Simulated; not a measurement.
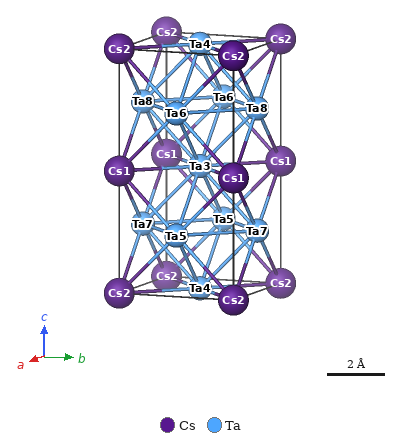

The input geometry (ball-and-stick view of the cell of the calculation, seen slightly off an axis; atoms are numbered from 1 in the order of the input). Near neighbours in the crystal (not all of them lie inside the picture): Cs has 12 Ta at 3.12 Å; Ta has 4 Cs at 3.12 Å and 8 Ta at 3.12 Å.

Single-point calculation of CsTa$_{3}$

- system: CsTa$_{3}$ (Pm-3m, 8 atoms in the cell)
- method: DFT PBE, scalar-relativistic, plane waves, PAW, no spin polarisation

The structure was made by swapping elements on the sites of another compound; it need not be a known phase. It belongs to a series of runs on one base structure; here: Cu3Au (L1_2) type (Pm-3m, No. 221); cell x2. Figures and captions count atoms from 1; the log counts them from 0 in places.

Log:
```
Engine: dft, x86_64-unknown-linux-gnu
Pseudopotentials: kind: paw
Pseudopotential: Cs, paw, valence charge 9, recommended cutoff 420 eV (normal), Cs.paw
Pseudopotential: Ta, paw, valence charge 13, recommended cutoff 420 eV (normal), Ta.paw
Functional definition: PBE
  parameter kappa = 0.804
  parameter beta = 0.06672455060314922
  exchange = pbe_x(kappa = kappa, mu = beta*pi^2/3)
  correlation = pbe_c(beta = beta)
Crystal: 8 atoms, lattice volume = 171.068 Å³
Basis set: ecut = 420 eV, 3397 PW (Γ), exchange–correlation on 60×60×120 points (8 copies of the dense FFT grid, shifted against one another)
Bands: 58, of which v1, the nominal top of the filled ones, is band 48 counted from 1 (47 counted from 0)
Symmetry: 32 space group operations
Space group: Pm-3m (ITA 221), of the structure as read, at distance tolerance 5.6e-5 Å
k-points: 30 of 144
Non-local potential: Cs, projectors of the file, l = 0: 3, l = 1: 2, l = 2: 2, l = 3: 2
Non-local potential: Ta, projectors of the file, l = 0: 3, l = 1: 2, l = 2: 2, l = 3: 1
PAW form: soft (Blöchl's): semilocal exchange-correlation on the pseudo side does not see the compensation charge
PAW one-centre angular grid: Cs, 194 points (default); XC on 64 Gauss nodes
PAW one-centre angular grid: Ta, 590 points (default); XC on 64 Gauss nodes
Initial density: superposition of atomic densities (neutral atoms: chi_scale 0, normalization atom), corrected by the library's trained network
Initial wavefunctions: pseudopotential atomic-orbital guess
Functional: x = pbe(κ = 0.804, μ = 0.2195149727645171), c = pbe(β = 0.06672455060314922)
SCF iter   1: F=—  HF=-70919.948893 eV  |F-HF|=—  |Δ(HF+E_count)|=         —  Δρ=8.38e-3  dr2=1.41e-1  ethr=1.77e-3  ⟨swp⟩=6.4  Hψ=6998  notcnv=0
preconditioner: auto → Kerker (q_TF=auto, 2.478 Å⁻¹)  [metal: Δε(μ)=0.028 eV  Ē_g=5.157 eV  σ=0.100 eV  W_gap=0.16  n_scr=46 (ndim 8)  ℏωp=18.8 eV  f_vac=0.000  D(μ)=9.20/eV (n_scr^D=76)]
SCF iter   2: F=—  HF=-70919.930892 eV  |F-HF|=—  |Δ(HF+E_count)|=   1.80e-2  Δρ=5.08e-3  dr2=5.69e-2  ethr=1.47e-4  ⟨swp⟩=1.1  Hψ=2029  notcnv=0  defer=2
SCF iter   3: F=—  HF=-70919.919553 eV  |F-HF|=—  |Δ(HF+E_count)|=   1.13e-2  Δρ=6.98e-4  dr2=6.42e-4  ethr=5.93e-5  ⟨swp⟩=2.0  Hψ=2401  notcnv=0  defer=2
SCF iter   4: F=—  HF=-70919.919518 eV  |F-HF|=—  |Δ(HF+E_count)|=   3.48e-5  Δρ=2.26e-4  dr2=9.03e-5  ethr=6.68e-7  ⟨swp⟩=2.5  Hψ=2859  notcnv=0  defer=2
SCF iter   5: F=—  HF=-70919.919637 eV  |F-HF|=—  |Δ(HF+E_count)|=   1.19e-4  Δρ=4.14e-5  dr2=2.90e-6  ethr=9.41e-8  ⟨swp⟩=2.0  Hψ=2291  notcnv=0  defer=9
SCF iter   6: F=-70919.919637 eV  HF=-70919.919637 eV  |F-HF|=5.15e-9  |Δ(HF+E_count)|=   1.38e-7  Δρ=8.18e-6  dr2=9.75e-8  ethr=1.04e-10  ⟨swp⟩=8.4  Hψ=8186  notcnv=0
SCF 1 converged in 6 iterations: F = -70919.919637 eV  dr2 = 9.75e-8
  greatest PAW one-centre occupation: 0.999 electrons in one spin orbital (limit 2), on the Ta atom at site 3 (counted from 0), in its partial waves of l = 0
```

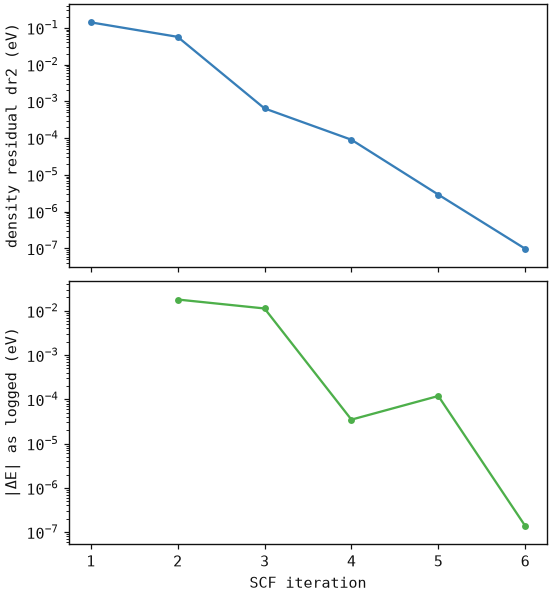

Convergence of the self-consistent field: density residual dr2 and size of the energy change against the SCF iteration. The residual falls at every step.

```
SCF converged after 6 iterations
Free energy (F): -70919.919637 eV
Harris-Foulkes:  -70919.919637 eV  (|F-HF|=5.15e-9)
Internal energy: -70919.874757 eV  (E = F + TS)
E sigma→0 (E₀):  -70919.897197 eV
Entropy (-TS):   -0.044880 eV (-5.610 meV/atom)
Fermi energy:    16.559886 eV
--- Per-component energies (eV) ---
  E_band       = -759.381282
  E_kinetic    = 2478.544140
  E_local      = -4124.933580  (includes V_loc(G=0)·N_el)
  E_nonlocal   = 150.232563
  E_hartree    = 1463.276169
  E_xc         = -1656.740765
  E_vxc        = -1475.120304  (∫ρ·V_xc dr)
  E_paw        = -60510.955359  (= ΣΔE_a)
  E_vpaw       = -714.657702  (= ΣTr[D̂ρ^β])
  E_aug_tail   = 0.000891  (compensation charges beyond the density's cutoff)
  E_ewald      = -8719.298815
  E_smearing   = -0.044880  (= −TS)
  E_closure    = -0.000000  (closes the sum)
  Σ components = -70919.919637   (vs F -70919.919637, Δ=0.00e0)
--- Forces (eV/Å), atoms counted from 1 ---
  atom   1  Cs     0.00000000    -0.00000000    -0.00000000
  atom   2  Cs     0.00000000    -0.00000000     0.00000000
  atom   3  Ta    -0.00000000     0.00000000    -0.00000000
  atom   4  Ta    -0.00000000     0.00000000     0.00000000
  atom   5  Ta     0.00000000     0.00000000     0.00000000
  atom   6  Ta     0.00000000     0.00000000     0.00000000
  atom   7  Ta     0.00000000     0.00000000     0.00000000
  atom   8  Ta     0.00000000     0.00000000     0.00000000
  max |Σ_I F_I| component: 8.87e-30 eV/Å
--- Stress (GPa, compression-positive) ---
        0.035685       0.000000       0.000000
        0.000000      -0.068263      -0.000000
        0.000000      -0.000000      -0.068263
  P = ⅓ Tr σ = -0.0336 GPa (-0.336 kbar)
--- Band table (eV; the first three rows and the last of 30) ---
  k-point 0: bands = ["-51.7419", "-51.7234", "-51.7133", "-51.6948", "-51.6909", "-51.6908", "-18.4370", "-18.4316", "-18.4316", "-18.3431", "-18.3431", "-18.3117", "-18.2581", "-18.2581", "-18.2253", "-18.2176", "-18.2147", "-18.2147", "-18.1049", "-17.9890", "-17.9890", "-17.9509", "-17.9415", "-17.9415", "-6.0658", "-5.9295", "5.5472", "6.7236", "6.7236", "6.9841", "6.9849", "6.9849", "10.1469", "12.4626", "12.4661", "12.4907", "13.5054", "13.5583", "13.5583", "13.5623", "13.8281", "14.1612", "14.4330", "15.2001", "15.5702", "15.5702", "15.5784", "16.4436", "16.4436", "17.1160", "17.1160", "17.1179", "17.2709", "17.2816", "17.9196", "18.4954", "18.4954", "19.5116"]
  k-point 1: bands = ["-51.7402", "-51.7285", "-51.7082", "-51.6965", "-51.6908", "-51.6908", "-18.4240", "-18.4220", "-18.4220", "-18.3622", "-18.3622", "-18.3394", "-18.2458", "-18.2458", "-18.2242", "-18.2187", "-18.2179", "-18.2179", "-18.0730", "-17.9818", "-17.9818", "-17.9681", "-17.9482", "-17.9482", "-6.0463", "-5.9499", "5.7100", "6.6996", "6.7594", "6.7594", "6.9440", "6.9440", "10.4353", "11.9224", "12.6309", "12.7391", "13.6441", "13.6513", "13.7377", "13.7377", "13.7666", "14.0095", "14.2144", "14.9650", "14.9650", "15.0266", "15.8840", "16.9254", "17.1821", "17.1821", "17.2474", "17.2474", "17.4876", "17.8882", "18.0856", "18.1693", "18.1693", "19.2827"]
  k-point 2: bands = ["-51.7354", "-51.7354", "-51.7013", "-51.7013", "-51.6908", "-51.6908", "-18.3959", "-18.3959", "-18.3959", "-18.3959", "-18.3877", "-18.3877", "-18.2284", "-18.2284", "-18.2284", "-18.2284", "-18.2215", "-18.2215", "-18.0145", "-18.0145", "-17.9648", "-17.9648", "-17.9648", "-17.9648", "-5.9985", "-5.9985", "6.1509", "6.1509", "6.8492", "6.8492", "6.8492", "6.8492", "11.0978", "11.0978", "13.1079", "13.1079", "13.3135", "13.3135", "13.8784", "13.8784", "14.2384", "14.2384", "14.2384", "14.2384", "14.5199", "14.5199", "16.4438", "16.4438", "17.6187", "17.6188", "17.6188", "17.6188", "18.3104", "18.3104", "18.3501", "18.3501", "18.3501", "18.3501"]
  k-point 29: bands = ["-51.7132", "-51.7132", "-51.7070", "-51.7070", "-51.7070", "-51.7070", "-18.4559", "-18.4559", "-18.4009", "-18.4009", "-18.4009", "-18.4009", "-18.3986", "-18.3986", "-18.1224", "-18.1224", "-18.1224", "-18.1224", "-18.0594", "-18.0594", "-17.9785", "-17.9785", "-17.8973", "-17.8973", "-5.9054", "-5.9054", "6.2414", "6.2414", "6.2414", "6.2414", "6.5265", "6.5265", "12.4456", "12.4456", "12.9717", "12.9717", "12.9717", "12.9717", "15.5280", "15.5280", "15.5794", "15.5794", "15.8483", "15.8483", "15.8483", "15.8483", "16.5369", "16.5369", "16.6297", "16.6297", "17.1557", "17.1557", "17.3661", "17.3661", "17.3661", "17.3661", "17.9677", "17.9677"]
```

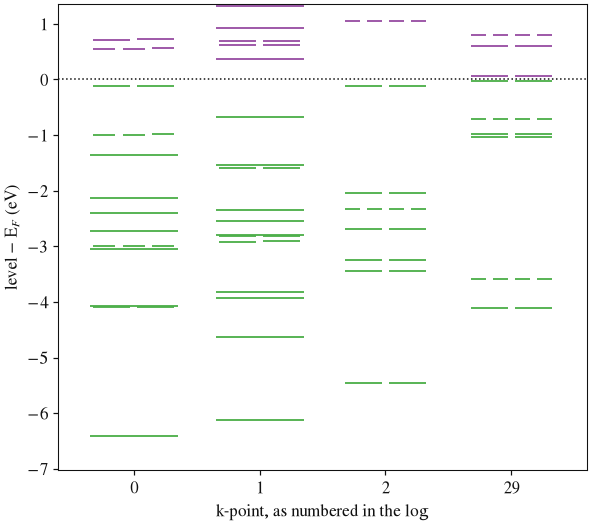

Kohn–Sham levels near the Fermi level (dotted) at the few k-points that the log prints; levels within 0.02 eV of each other stand side by side. The system is metallic on the full mesh.

This output came from the following input.

Input:
```yaml
crystal:
  lattice:
    - [0.0, 4.4060147779, 0.0]
    - [0.0, 0.0, 4.4060147779]
    - [8.8120295559, 0.0, 0.0]
  atoms:
    - { symbol: Cs, position: [0.0, 1.0, 0.5] }
    - { symbol: Cs, position: [0.0, 0.0, 1.0] }
    - { symbol: Ta, position: [0.5, 0.5, 0.5] }
    - { symbol: Ta, position: [0.5, 0.5, 1.0] }
    - { symbol: Ta, position: [0.0, 0.5, 0.25] }
    - { symbol: Ta, position: [0.0, 0.5, 0.75] }
    - { symbol: Ta, position: [0.5, 0.0, 0.25] }
    - { symbol: Ta, position: [0.5, 0.0, 0.75] }
basis:
  ecutwfc: 420
kpoints:
  mp_grid: { grid: [6, 6, 4] }
hamiltonian:
  xc: pbe
scf:
  occupations: { method: gaussian, width: 0.1 }
output:
  forces: true
  stress: true
  eigenvalues: true
```

Launched with:
```bash
dft run input.yaml --threads 1 --pin off --max-ram 2560MiB --backend cpu --events-out ev --progress --plain --runs-dir out
```

Summary:

```csv
quantity,value
outcome,converged
space group (tolerance 0.01 Å),Pm-3m (221)
electrons treated,96
free energy,−70919.9196 eV
Fermi energy,16.560 eV
gap on the k-point mesh,none (metallic)
pressure,−0.03 GPa
largest force (length of the vector),under 0.001 eV/Å
hardware,"1 thread of Intel Xeon @ 2.50GHz (Skylake/Cascade Lake), 128 GiB of memory available, shared host"
wall time,18 s
peak memory,0.58 GiB
```

Remarks:

Spin–orbit coupling is left out, which matters for Ta.
